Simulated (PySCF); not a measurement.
Consider CH$_{8}$OSi$_{3}$ (SMILES [SiH3]C[Si]O[SiH3]).

```xyz
13

Si   -1.0392    1.6384   -0.6409
O     0.0065    1.6662    0.6602
Si    0.8625    0.9453    1.8946
C    -1.3196   -0.2423   -0.8325
Si    0.1788   -1.1804   -1.4842
H     0.2973   -0.4016    2.2152
H     0.7698    1.8134    3.1026
H     2.2888    0.8018    1.4866
H    -1.5847   -0.6880    0.1453
H    -2.1613   -0.4094   -1.5275
H     1.2723   -1.1730   -0.4635
H    -0.1548   -2.6008   -1.8098
H     0.7054   -0.5270   -2.7237
```

Geometry: PBE0-D3(BJ)/def2-SVP.

Method: PBE0/pcSseg-1, SCF density, gas phase, non-relativistic in PySCF 2.14.0.

**Predict the electron density and electron localisation function between the atoms.**

Si–O (1.67 Å): ρ is about 1 e/Å³ halfway; the ELF peaks at about 0.85 between the atoms (a shared but strongly polarised pair).
C–Si (1.91 Å): ρ is about 0.89 e/Å³ halfway; the ELF peaks at about 0.95 between the atoms (localised, covalent bonding).
C–H (1.10 Å): ρ at the midpoint is about 1.8 e/Å³; the ELF climbs to about 1 towards the hydrogen, as it does in any bond to H (a covalent bond by its length).

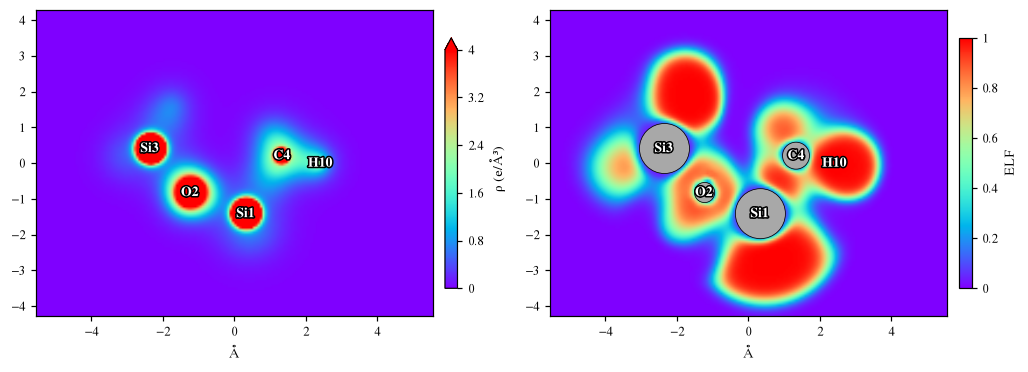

Computed electron density and electron localisation function on the plane of atoms Si1, O2 and Si3, in this order. Grey discs cover the atomic cores in the ELF map. 

Timing: the PBE0/pcSseg-1 NMR shielding run behind this (13 atoms in its input) took 24 s (wall time) on one thread of Arm Neoverse V1, with a peak memory of 0.73 GiB. The host was shared with other jobs, which can slow a run.
